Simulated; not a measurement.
**Ag(111) with 4 thermally displaced layers, 2x2: scattering by thermal displacements**

How much do lattice vibrations at 300 K scatter the electrons of Ag? Layers with random displacements are laid between perfect leads, and the resistance is followed against their length. The measured value for the pure metal at this temperature is 1.629 µΩ cm (CRC Handbook of Chemistry and Physics, 84th ed., 2003, Electrical Resistivity of Pure Metals).

Program: an electronic-structure code. Level of theory: plane-wave DFT, PBE, PAW files; ballistic transport by layer matching (Landauer), zero bias; PAW set soft_1. Results are calculated unless marked as measured.

### 1. Set-up

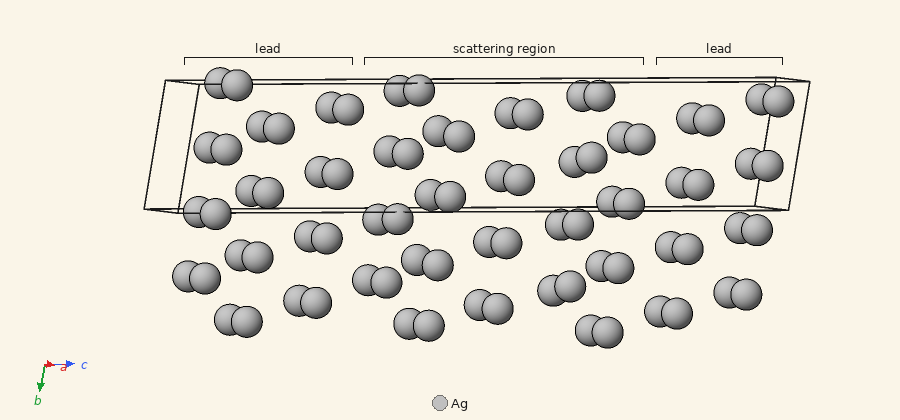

The cell as given, from the side, with the c axis across the page (silver light grey). 1×2×1 cells are drawn.

The cell holds 40 atoms: 40 Ag. Cell: a = 5.779 Å, b = 5.779 Å, c = 23.651 Å, α = 93.5°, β = 86.5°, γ = 120.0°. It derives from Ag. Regions: lead, 24 atoms (24 Ag); scattering region, 16 atoms (16 Ag). The structure is stacked along c, and the current runs across the ab planes.

### 2. With 4 displaced layers

Each atom of 4 layers is moved at random, by amounts drawn from a normal law 0.0901 Å wide in each direction from the Debye model (225 K) at 300 K. The layers about the cell's end stay perfect and serve as the lead. Disorder leaves little or no symmetry, which makes such runs dear. Energies from -0.05 to 0.05 eV in steps of 0.05 eV are too few for the program's thermal sum, so it prints no conductance; for a metal the transmission near the Fermi level serves, at a fraction of the cost.

input.yaml

```yaml
crystal:
  lattice:
    - [5.7787594586, 0.0, 0.0]
    - [-2.8893797293, 5.0045524935, 0.0]
    - [1.4446898646, -0.8340920822, 23.5916866996]
  atoms:
    - { symbol: Ag, position: [0.9916666667, 0.0083333333, 0.05] }
    - { symbol: Ag, position: [0.9916666667, 0.5083333333, 0.05] }
    - { symbol: Ag, position: [0.4916666667, 0.0083333333, 0.05] }
    - { symbol: Ag, position: [0.4916666667, 0.5083333333, 0.05] }
    - { symbol: Ag, position: [0.1416666667, 0.3583333333, 0.15] }
    - { symbol: Ag, position: [0.1416666667, 0.8583333333, 0.15] }
    - { symbol: Ag, position: [0.6416666667, 0.3583333333, 0.15] }
    - { symbol: Ag, position: [0.6416666667, 0.8583333333, 0.15] }
    - { symbol: Ag, position: [0.2916666667, 0.2083333333, 0.25] }
    - { symbol: Ag, position: [0.2916666667, 0.7083333333, 0.25] }
    - { symbol: Ag, position: [0.7916666667, 0.2083333333, 0.25] }
    - { symbol: Ag, position: [0.7916666667, 0.7083333333, 0.25] }
    - { symbol: Ag, position: [0.9420301942, 0.0563625006, 0.352446005] }
    - { symbol: Ag, position: [0.9382498755, 0.5489189772, 0.3513810619] }
    - { symbol: Ag, position: [0.4709731479, 0.0749372134, 0.3473121815] }
    - { symbol: Ag, position: [0.4162983935, 0.5471378088, 0.3501578388] }
    - { symbol: Ag, position: [0.05423715, 0.4036009715, 0.445241417] }
    - { symbol: Ag, position: [0.0755505582, 0.8983328034, 0.4487919357] }
    - { symbol: Ag, position: [0.6075518629, 0.427021589, 0.4495090798] }
    - { symbol: Ag, position: [0.6067611607, 0.8965805014, 0.4513425437] }
    - { symbol: Ag, position: [0.2570736124, 0.2595527088, 0.5471603084] }
    - { symbol: Ag, position: [0.2230339266, 0.750232313, 0.5508410045] }
    - { symbol: Ag, position: [0.7241425126, 0.2544658466, 0.5493918623] }
    - { symbol: Ag, position: [0.7518060011, 0.7624244092, 0.5513572965] }
    - { symbol: Ag, position: [0.8798059904, 0.1064987343, 0.6529942849] }
    - { symbol: Ag, position: [0.9026547398, 0.5866280178, 0.6557822206] }
    - { symbol: Ag, position: [0.4195174665, 0.1225689041, 0.6510100514] }
    - { symbol: Ag, position: [0.3986495785, 0.63583229, 0.6574869331] }
    - { symbol: Ag, position: [0.0416666667, 0.4583333333, 0.75] }
    - { symbol: Ag, position: [0.0416666667, 0.9583333333, 0.75] }
    - { symbol: Ag, position: [0.5416666667, 0.4583333333, 0.75] }
    - { symbol: Ag, position: [0.5416666667, 0.9583333333, 0.75] }
    - { symbol: Ag, position: [0.1916666667, 0.3083333333, 0.85] }
    - { symbol: Ag, position: [0.1916666667, 0.8083333333, 0.85] }
    - { symbol: Ag, position: [0.6916666667, 0.3083333333, 0.85] }
    - { symbol: Ag, position: [0.6916666667, 0.8083333333, 0.85] }
    - { symbol: Ag, position: [0.8416666667, 0.1583333333, 0.95] }
    - { symbol: Ag, position: [0.8416666667, 0.6583333333, 0.95] }
    - { symbol: Ag, position: [0.3416666667, 0.1583333333, 0.95] }
    - { symbol: Ag, position: [0.3416666667, 0.6583333333, 0.95] }
kpoints:
  mp_grid: { grid: [4, 4, 1] }
hamiltonian:
  xc: pbe
  pseudopotentials: { kind: paw, paw: { folder: soft_1 } }
scf:
  occupations: { method: fermi_dirac, width: 0.1 }
output:
  transmission: { leads: [[0, 4]], kmesh: [8, 8], e_range: [-0.05, 0.05], de: 0.05 }
  write_potential: true
  write_density: true
  volumetric_format: npy
  elf: true
```

Launch:

```bash
> dft run input.yaml --threads 4 --pin off --max-ram 15360MiB --backend cpu --events-out ev --progress --plain --runs-dir out
```

Numbers of over 12 decimals in the logs are rounded to 6 here.

What it wrote:

```text
Engine: dft, x86_64-unknown-linux-gnu
Pseudopotentials: kind: paw
Pseudopotential: Ag, paw, valence charge 19, recommended cutoff 420 eV (normal), soft_1/Ag.paw
Functional definition: PBE
  parameter kappa = 0.804
  parameter beta = 0.066725
  exchange = pbe_x(kappa = kappa, mu = beta*pi^2/3)
  correlation = pbe_c(beta = beta)
Crystal: 40 atoms, lattice volume = 682.274 Å³
Basis set: ecut = 420 eV, 13363 PW (Γ)
Bands: 456, of which v1, the nominal top of the filled ones, is band 380 counted from 1 (379 counted from 0)
Symmetry: 1 space group operations
Space group: P1 (ITA 1), of the structure as read, at distance tolerance 8.8e-5 Å
k-points: 10 of 16 (time reversal used)
Non-local potential: Ag, projectors of the file, l = 0: 3, l = 1: 2, l = 2: 2, l = 3: 1
PAW form: soft (Blöchl's): semilocal exchange-correlation on the pseudo side does not see the compensation charge
PAW one-centre angular grid: Ag, 590 points (default); XC on 64 Gauss nodes
Initial density: superposition of atomic densities (chi_scale 0.1, normalization cell)
Initial wavefunctions: pseudopotential atomic-orbital guess
Functional: x = pbe(κ = 0.804, μ = 0.219515), c = pbe(β = 0.066725)
SCF iter   1: F=—  HF=-303632.266145 eV  |F-HF|=—  |Δ(HF+E_count)|=         —  Δρ=7.06e-2  dr2=3.63e1  ethr=3.10e-3  ⟨swp⟩=4.0  Hψ=13557  notcnv=0  defer=86
preconditioner: auto → Kerker (q_TF=auto, 2.778 Å⁻¹)  [metal: Δε(μ)=0.053 eV  Ē_g=10.266 eV  σ=0.100 eV  W_gap=0.13  n_scr=260 (ndim 8)  ℏωp=29.8 eV  f_vac=0.000  D(μ)=14.19/eV (n_scr^D=80)]
SCF iter   2: F=—  HF=-303623.712644 eV  |F-HF|=—  |Δ(HF+E_count)|=    8.55e0  Δρ=2.48e-2  dr2=4.52e0  ethr=3.10e-3  ⟨swp⟩=2.3  Hψ=7401  notcnv=0  defer=545
SCF iter   3: F=—  HF=-303622.574810 eV  |F-HF|=—  |Δ(HF+E_count)|=    1.14e0  Δρ=9.65e-3  dr2=5.25e-1  ethr=5.95e-4  ⟨swp⟩=2.2  Hψ=6362  notcnv=0  defer=545
SCF iter   4: F=—  HF=-303622.561928 eV  |F-HF|=—  |Δ(HF+E_count)|=   1.29e-2  Δρ=2.23e-3  dr2=2.03e-2  ethr=6.91e-5  ⟨swp⟩=2.6  Hψ=7454  notcnv=0  defer=540
SCF iter   5: F=—  HF=-303622.569033 eV  |F-HF|=—  |Δ(HF+E_count)|=   7.10e-3  Δρ=3.76e-4  dr2=1.11e-3  ethr=2.68e-6  ⟨swp⟩=2.0  Hψ=6223  notcnv=0  defer=540
SCF iter   6: F=—  HF=-303622.569427 eV  |F-HF|=—  |Δ(HF+E_count)|=   3.94e-4  Δρ=1.93e-4  dr2=5.08e-4  ethr=1.46e-7  ⟨swp⟩=2.0  Hψ=7796  notcnv=0  defer=540
SCF iter   7: F=—  HF=-303622.569452 eV  |F-HF|=—  |Δ(HF+E_count)|=   2.51e-5  Δρ=5.10e-5  dr2=3.02e-5  ethr=6.68e-8  ⟨swp⟩=2.1  Hψ=7339  notcnv=0  defer=540
SCF iter   8: F=—  HF=-303622.569628 eV  |F-HF|=—  |Δ(HF+E_count)|=   1.77e-4  Δρ=1.96e-5  dr2=5.81e-6  ethr=3.98e-9  ⟨swp⟩=1.4  Hψ=4442  notcnv=0  defer=540
SCF iter   9: F=—  HF=-303622.569628 eV  |F-HF|=—  |Δ(HF+E_count)|=   1.60e-7  Δρ=4.63e-6  dr2=7.41e-7  ethr=7.64e-10  ⟨swp⟩=2.6  Hψ=6833  notcnv=0  defer=540
SCF iter  10: F=—  HF=-303622.569628 eV  |F-HF|=—  |Δ(HF+E_count)|=   1.92e-9  Δρ=2.20e-6  dr2=1.27e-7  ethr=1.32e-11  ⟨swp⟩=7.6  Hψ=15966  notcnv=0
SCF iter  11: F=-303622.569628 eV  HF=-303622.569628 eV  |F-HF|=2.31e-8  |Δ(HF+E_count)|=   4.31e-9  Δρ=9.66e-7  dr2=2.45e-8  ethr=1.32e-11  ⟨swp⟩=2.0  Hψ=8399  notcnv=0
SCF 1 converged in 11 iterations: F = -303622.569628 eV  dr2 = 2.45e-8
  greatest PAW one-centre occupation: 1.001 electrons in one spin orbital (limit 2), on the Ag atom at site 28 (counted from 0), in its partial waves of l = 0
transmission: 108 of 1020 steps passed
transmission: 207 of 1020 steps passed
[...]
transmission: 1020 of 1020 steps passed
SCF converged after 11 iterations
Free energy (F): -303622.569628 eV
Harris-Foulkes:  -303622.569628 eV  (|F-HF|=2.31e-8)
Internal energy: -303622.139430 eV  (E = F + TS)
E sigma→0 (E₀):  -303622.354529 eV
Entropy (-TS):   -0.430199 eV (-10.755 meV/atom)
Fermi energy:    17.233460 eV
--- Per-component energies (eV) ---
  E_band       = -9461.906022
  E_kinetic    = 18720.830244
  E_local      = -83908.678438  (includes V_loc(G=0)·N_el)
  E_nonlocal   = 1267.576819
  E_hartree    = 41261.922544
  E_xc         = -6370.870512
  E_vxc        = -8064.966002  (∫ρ·V_xc dr)
  E_paw        = -158213.425375  (= ΣΔE_a)
  E_vpaw       = -20000.516824  (= ΣTr[D̂ρ^β])
  E_aug_tail   = 0.014997  (compensation charges beyond the density's cutoff)
  E_ewald      = -116379.509710
  E_smearing   = -0.430199  (= −TS)
  E_closure    = 0.000000  (closes the sum)
  Σ components = -303622.569628   (vs F -303622.569628, Δ=0.00e0)
--- Band table (eV; the first three rows and the last of 10) ---
  k-point 0: bands = [... 376 lower, 17.3775, 17.6845, 17.7171, 17.7322, 17.7672, 18.0140, 18.0418, 18.2292, ... 72 higher]
  k-point 1: bands = [... 376 lower, 16.8194, 16.8475, 16.9580, 17.0912, 17.1428, 17.2876, 17.5451, 17.7195, ... 72 higher]
  k-point 2: bands = [... 376 lower, 16.7768, 16.8060, 16.9636, 17.0074, 17.3101, 17.3615, 17.5803, 17.6420, ... 72 higher]
  k-point 9: bands = [... 376 lower, 16.8405, 16.8585, 16.8674, 16.8973, 17.5265, 17.5702, 17.6053, 17.6454, ... 72 higher]
--- Transmission ---
  basis      : 253 plane waves across, 30 finite elements along
  points     : 34, standing for a mesh of 8 x 8
  energies   : 3 from -0.050000 to 0.050000 eV about the Fermi level, 0.050000 eV apart; the leads are filled to 0.000000 eV, and channels, transmission and decay are at 0.000000 eV
  crystal 0  : Ag4, at the sites [0, 4], period 2.3592 Å, over 14.16 Å; its Hamiltonian steps by up to 8.5 meV
    offset         : up to 0.0000 Å between an atom of the period and one for which it stands
    channels       : 3.234375e0 a spin
    conductance    : none, the energies end too early or step too widely for 300 K: set another output.transmission.e_range or a lower de, or, where they end at an eighth of basis.ecutwfc, a higher one
  junction   : crystal 0 to crystal 0, 0.70 to 21.93 Å
    transmission   : 3.164992e0 a spin
    conductance    : none, the energies end too early or step too widely for 300 K: set another output.transmission.e_range or a lower de, or, where they end at an eighth of basis.ecutwfc, a higher one
```

The job ended after 6.6 min (4 threads of Intel Xeon Platinum 8259CL at 2.50GHz (Skylake/Cascade Lake), shared host; peak memory 6.1 GiB).

This step gave:

| Item | Value |
| --- | --- |
| free energy | -303622.5696 eV |
| energy at zero smearing | -303622.3545 eV |
| Fermi energy | 17.23 eV |
| cell area | 28.92 Å² |
| transmission per spin nearest the Fermi level | 3.165 |
| open channels per spin nearest the Fermi level | 3.234 |
| step of the lead's potential | 8.5 meV |

Per spin. The transmission, zone mean stays at 3.16 for energy from -0.05 to 0.05 eV.

Per spin. The open channels, zone mean, lead stays at 3.23 for energy from -0.05 to 0.05 eV.

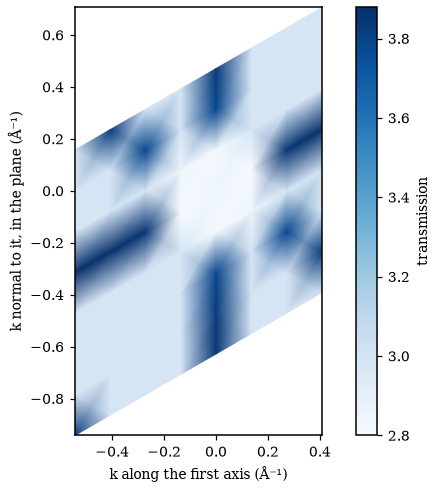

Transmission over k1 and k2. At 0.0000 eV from the Fermi level.

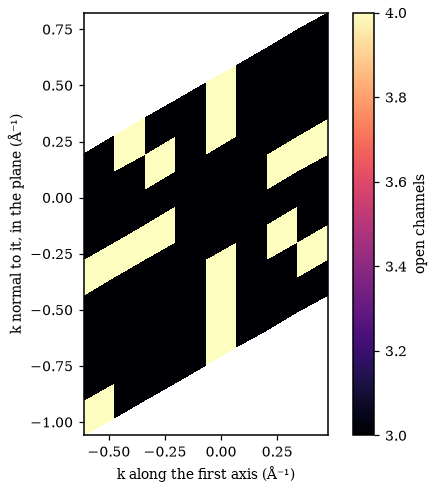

Open channels over k1 and k2. At 0.0000 eV from the Fermi level.

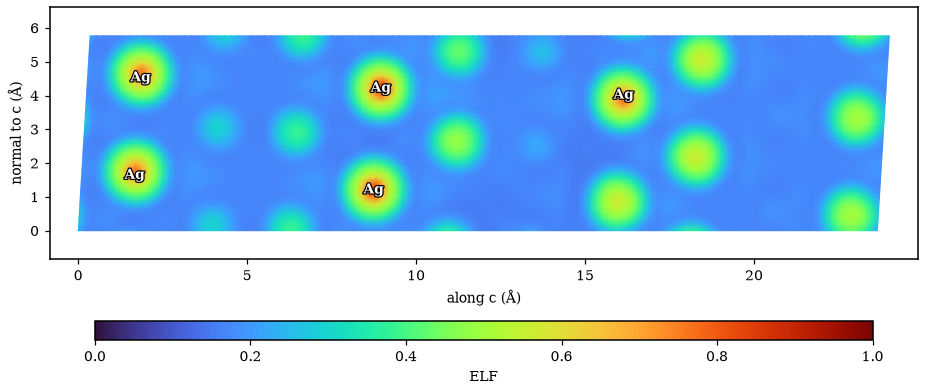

ELF in the ca plane at fractional y = 0.547, with atoms of Ag within 0.2 Å of it. It is the smooth field of the valence electrons, not physical close to the nuclei. The map starts off the cell's origin, so that atoms lie inside it.

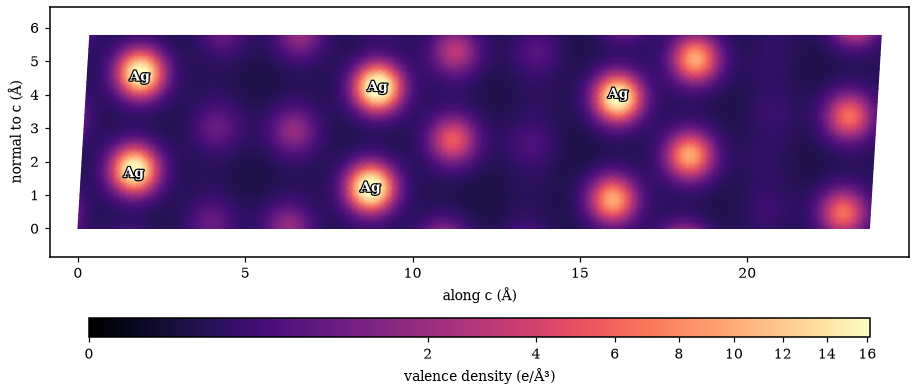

Valence density in the ca plane at fractional y = 0.547, with atoms of Ag within 0.2 Å of it. It is the smooth field of the valence electrons, not physical close to the nuclei. The map starts off the cell's origin, so that atoms lie inside it. The colour scale is stretched toward low values.

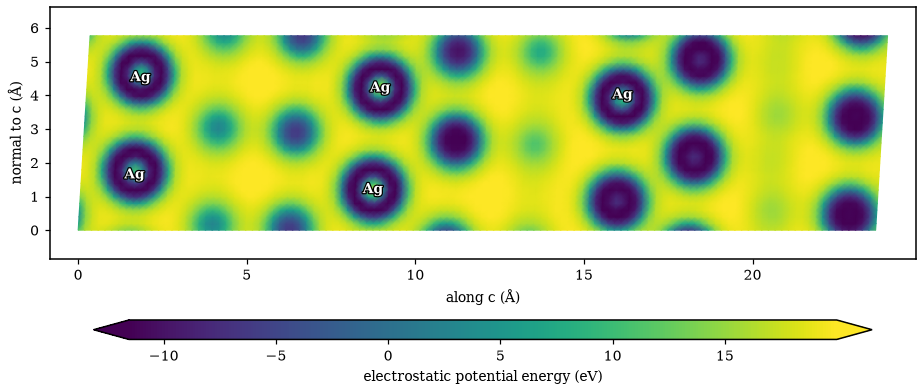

Electrostatic potential energy in the ca plane at fractional y = 0.547, with atoms of Ag within 0.2 Å of it. With pseudopotentials it is smooth inside the atoms' cores, unlike the true potential. The map starts off the cell's origin, so that atoms lie inside it.

Over the solved energies the transmission per spin lies between 3.16 and 3.17, out of 3.23 channels of the lead on average (up to 3.23).

[end of part 1 of 2]

[Logs are printed without paths, hosts, clocks, repeated set-up lines and the standing remarks that a program may print on its own settings, such as how far it seeks lower states.]

[Hosts, paths, dates, database ids (printed as entryN), source tags and the programs' standing remarks are cut or masked in the printed files.]
